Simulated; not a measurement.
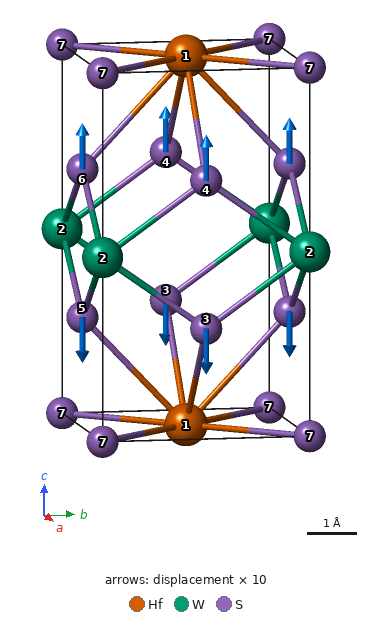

This is a relaxation of a crystal of HfWS5 (a generated structure, set up in P4/mmm) (coarse preliminary run). The starting structure is drawn; blue arrows show the displacements (the part carried along by the change of the cell is left out), 10 times their true length.

Style: ball-and-stick. Shown: the cell of the calculation, slightly off an axis.

Theory: DFT PBE, scalar-relativistic, plane waves, PAW.

Input file:
```yaml
crystal:
  lattice:
    - [4.30788624, 0.0, 0.0]
    - [0.0, 4.30788624, 0.0]
    - [0.0, 0.0, 7.59599234]
  atoms:
    - { symbol: Hf, position: [0.5, 0.5, 0.0] }
    - { symbol: W, position: [0.0, 0.0, 0.5] }
    - { symbol: S, position: [0.0, 0.5, 0.29906565] }
    - { symbol: S, position: [0.0, 0.5, 0.70093435] }
    - { symbol: S, position: [0.5, 0.0, 0.29906565] }
    - { symbol: S, position: [0.5, 0.0, 0.70093435] }
    - { symbol: S, position: [0.0, 0.0, 0.0] }
basis:
  ecutwfc: 420
kpoints:
  mp_grid: { grid: [4, 4, 2] }
hamiltonian:
  xc: pbe
scf:
  occupations: { method: gaussian, width: 0.1 }
  lower_state_search: "off"
output:
  forces: true
  stress: true
  eigenvalues: true
relax:
  adjacent_minimum: "off"
  f_tol: 0.04
  max_steps: 70
  cell: { stress_tol: 0.4 }
```

Launched with:
```bash
dft run input.yaml --threads 1 --pin off --max-ram 2048MiB --backend cpu --events-out ev --progress --plain --runs-dir out
```

### Atoms of which element are displaced furthest, and by how much?

Sulfur: up to 0.095 Å, against 0.000 Å for tungsten.

### What happened in the run?

Over 5 accepted moves (7 points after the start) the energy falls by 262 meV per atom. The largest force component goes from 0.39 to 0.034 eV/Å. The pressure goes from −14.64 to 0.27 GPa. The line search rejected the trial step at point 5 of the run, counted from 0. The SCF was repeated once at an unchanged geometry on a basis and grid sized afresh for the cell, which shifted the energy by 0.2 meV per atom at most. The largest moves relative to the cell, 0.095 Å, are those of S3, S4, S5 and S6. S3 goes along −c. W and Hf stay in place. Cell: a = b 4.308 → 4.339 Å (+0.7 %), c 7.596 → 6.173 Å (−18.7 %). Volume −17.6 %. Among the contacts that change: W2–S7 3.798 → 3.086 Å, S3–S4 3.053 → 2.670 Å, Hf1–S3 3.131 → 2.788 Å, S3–S7 3.131 → 2.788 Å. New near contacts form: W2–S7 (3.80 → 3.09 Å). Bond angles that change, for instance: Hf1–S4–Hf1 87.0° → 102.2°, W2–S4–W2 109.4° → 116.8°, Hf1–S4–W2 114.8° → 109.2°. The space group stays P4/mmm (No. 123). The run took 31 s on 1 thread of Intel(R) Xeon(R) 6975P-C (Granite Rapids) (shared host), peak memory 0.51 GiB.

Limits of the set-up: the k-point mesh may be coarse for a cell with partly filled bands.
